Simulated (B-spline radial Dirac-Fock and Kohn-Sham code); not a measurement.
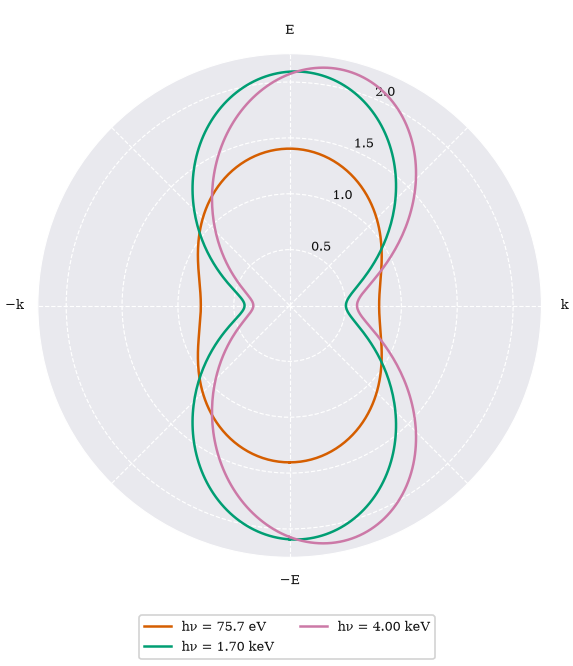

Angular distribution of photoelectrons from O7 (5f7/2) in the plane of the polarisation E (up) and the photon direction k (right), relative to an isotropic one. System: Cf⁴⁺. Level of theory: a Dirac–Hartree–Slater potential; 1 + βP₂(cos θ) + (δ + γ cos²θ) sin θ cos φ with E1 and E1–E2 terms; calculated with a B-spline radial code. Open shells are averaged over j.

What can be read from it?

At 75.7 eV, β = 0.404, γ = −0.005 and δ = 0.003. At 1.70 keV, β = 1.093, γ = 0.083 and δ = 0.050. At 4.00 keV, β = 1.072, γ = 0.656 and δ = 0.139. At 4.00 keV the emission 45° forward of E is 1.7 times that 45° backward, and the lobe peaks 13° from E towards k.
